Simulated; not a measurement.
# Layer-resolved density of states of three layers of honeycomb AlN

The density of states of three layers of honeycomb AlN, projected onto the atoms of each layer (PBE-D3(BJ), 18 × 18 k-points in the plane). Symbols along the top name the layers, the dashed line is the valence edge. The brightest or darkest 1 % of values share one colour.

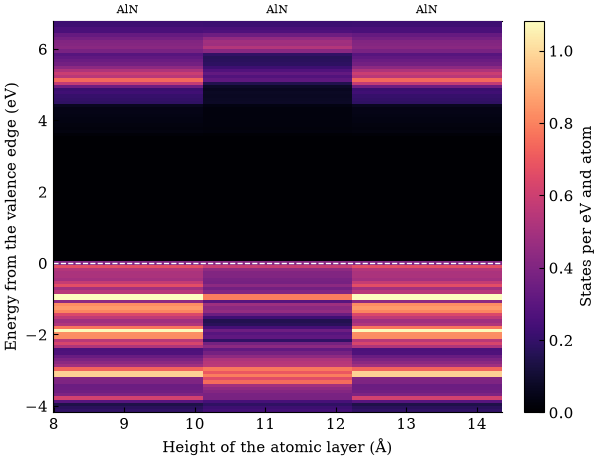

On this mesh of k-points the gap is 3.56 eV, and no layer has states in it. Whether such a sheet can be made isn't tested here.

Unless a measurement is named, the values are calculated.

Cost of the run (SCF, bands and DOS, PBE-D3(BJ), AlN, 6 atoms, k-mesh 18×18×1, cutoff 420 eV): 23 s of wall time on 2 threads of Arm Neoverse N1, shared host.
